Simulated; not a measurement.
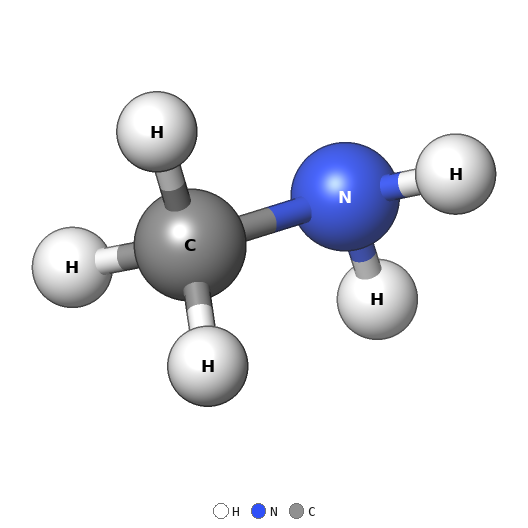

Rendered structure (ball-and-stick style).

Computed geometry: PBE0-D4/def2-TZVP optimisation.

**Give the formula.**

CH₅N, 7 atoms: 1 carbon, 5 hydrogen and 1 nitrogen.

**Which point group does it belong to?**

Cs.

**How many sets of symmetry-equivalent atoms are there?**

5: 2 H, 1 N, 1 C, 2 H, 1 H.

**How many bonds of each kind are drawn?**

3 C–H, 2 N–H, 1 C–N. Sticks follow a distance rule.

More results for the same structure follow; atom numbers are the same in all pictures, views and colours differ.

Geometry

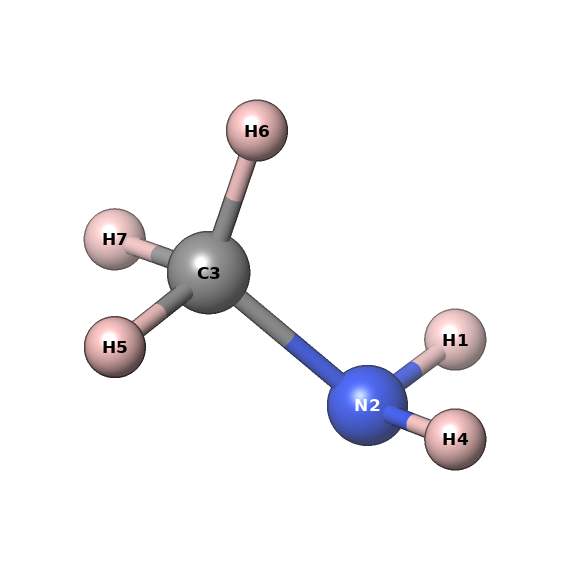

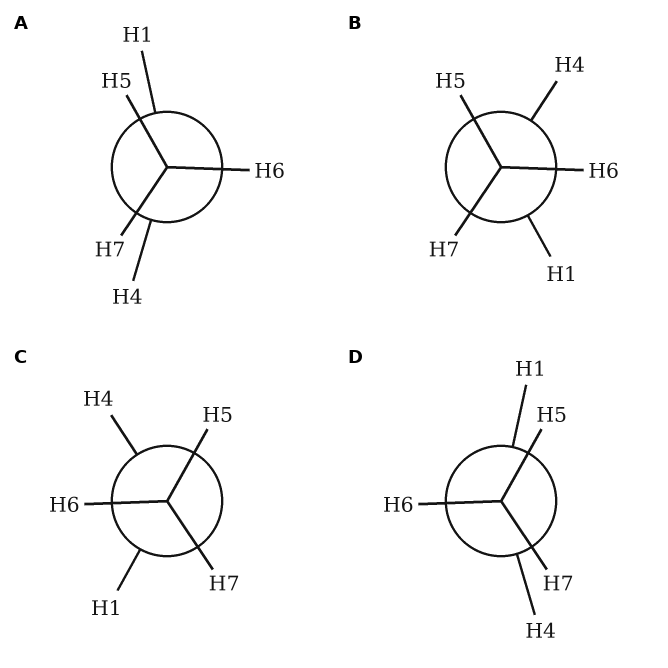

Atoms fade into the background with distance from the viewer. Bonds that would overlap in a projection are set slightly apart.

**Which Newman projection shows the view along C3–N2, with C3 in front?**

C. The torsion angle H5–C3–N2–H1 is 179°, antiperiplanar (anti).

Charges

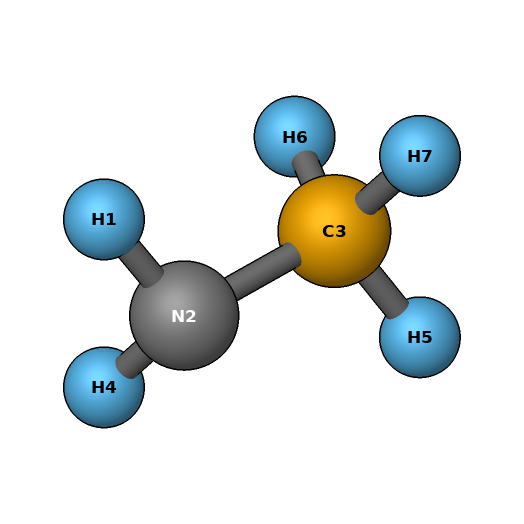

The questions are on Mulliken charges. Level of theory: RKS PBE0-D4/def2-TZVP.

**Which atom carries the highest charge (most positive or least negative)?**

H1, H4 (0.22 e).

**And the lowest?**

N2 (−0.52 e).

List the Mulliken charges.

| atom | value (e) |
| --- | --- |
| H1 | 0.22 |
| N2 | −0.52 |
| C3 | −0.27 |
| H4 | 0.22 |
| H5 | 0.12 |
| H6 | 0.10 |
| H7 | 0.12 |

Vibrations

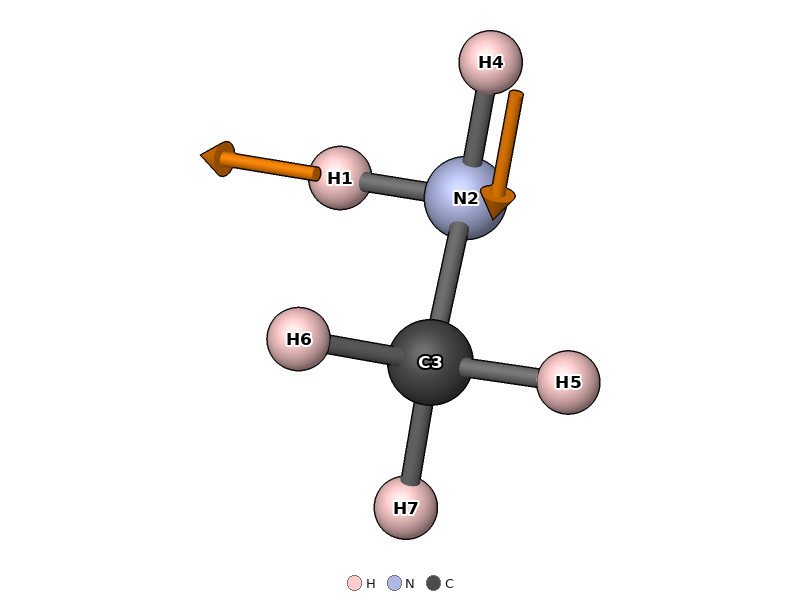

The arrows show one normal mode. Harmonic vibrations computed with RKS PBE0-D4/def2-TZVP at a stationary point of the same level.

**Describe the motion.**

Mostly out-of-phase stretching of 2 N–H bonds.

**At what wavenumber does it lie?**

3612 cm⁻¹; it is mode 15 of 15 counted from the lowest.

Dipole moment

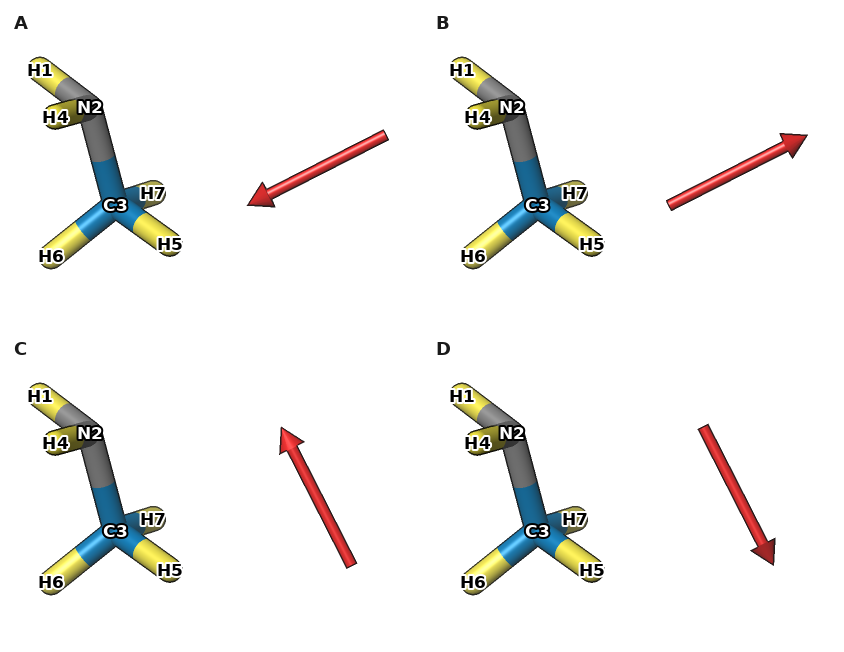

The same molecule four times, each with an arrow. Level of theory: RKS PBE0-D4/def2-TZVP.

**Which arrow points along the dipole moment, from the negative to the positive end?**

A. The dipole moment is 1.35 D; it points from the side of N2, H5, H7 to the side of H6 (the outermost atoms at the two ends).

Thermal motion

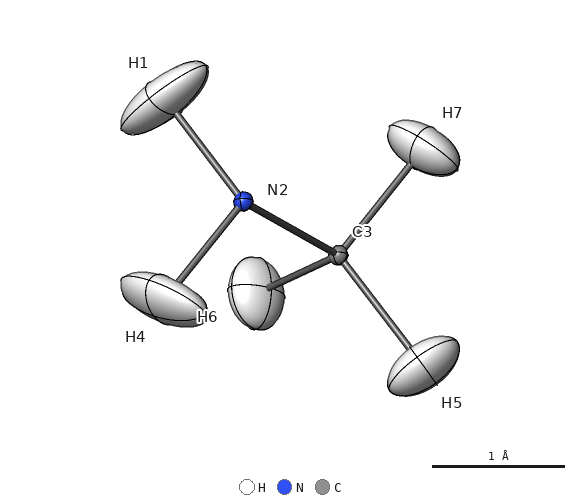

Displacement ellipsoids at the 50 % level, enlarged 1.5 times, from the internal vibrations of the free molecule (harmonic, no overall translation or rotation; no half-axis is drawn under 0.075 Å). Vibrations computed with RKS PBE0-D4/def2-TZVP. Temperature: 298 K.

**Which atom has the largest mean-square displacement?**

H1, H4, with U_eq = 0.0170 Å².

**Does H4 move more along its bond or across it?**

Across it: the root-mean-square amplitude is 0.068 Å along the bond and up to 0.184 Å across, since bending and torsion are softer than stretching.

List U_eq and the three principal root-mean-square amplitudes for each kind of atom.

| atom | U_eq (Å²) | rms amplitudes (Å) |
| --- | --- | --- |
| H1, H4 | 0.0170 | 0.067, 0.113, 0.184 |
| N2 | 0.00037 | 0.015, 0.016, 0.025 |
| C3 | 0.00045 | 0.017, 0.018, 0.027 |
| H5, H7 | 0.0119 | 0.072, 0.109, 0.136 |
| H6 | 0.0108 | 0.073, 0.109, 0.123 |

Mulliken values depend strongly on the basis set and can even reverse the polarity of a bond.

Wall time of the runs with 7 atoms in the input: PBE0-D4/def2-TZVP relaxation, 3.8 s; PBE0-D4/def2-TZVP vibrational analysis, 14 s. They ran on 4 threads of Arm Neoverse V1. Launch command: `dft run in.yaml --threads 4 --pin off --events-out ev --progress --plain --max-ram 9574MiB`. Each time covers all that its run computed. The hosts were shared, and the program was a development build.
